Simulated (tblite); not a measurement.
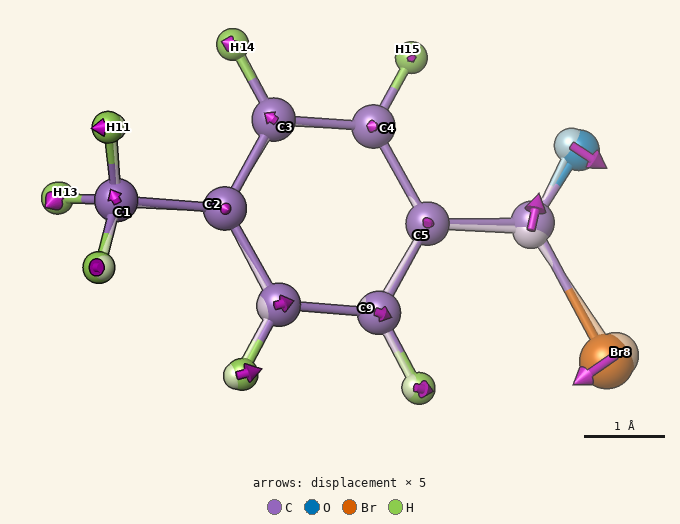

A relaxation of C$_{8}$H$_{7}$BrO. The starting structure is drawn faded, the final one solid; purple arrows show the displacements, 5 times their true length. The two geometries are superimposed by the best rigid fit.

The picture is a ball-and-stick view, seen at a tilt.

Method: tblite, GFN2-xTB geometry optimisation, gas phase. 

**What happened in the run?**

Over 33 geometry steps the energy falls by 51.0 kJ/mol. The largest move after the best rigid fit is that of the Br atom, 0.15 Å. Largest moves by element: Br 0.15 Å, O 0.11 Å, C 0.10 Å, H 0.07 Å. Near-neighbour distances that change, for instance: C–O 1.282 → 1.186 Å, Br–C 1.909 → 1.985 Å, C–H 1.118 → 1.088 Å, C–C 1.469 → 1.494 Å. Among the angles between lasting bonds that change: C–C–Br 124.7° → 114.9°, C–C–O 118.8° → 128.5°, H–C–H 115.0° → 108.2°.

The GFN2-xTB geometry optimisation behind this (17 atoms in its input) took 0.23 s of wall time on one thread of Arm Neoverse V2, with a peak memory of 0.18 GiB. The host was shared with other jobs, which can slow a run.
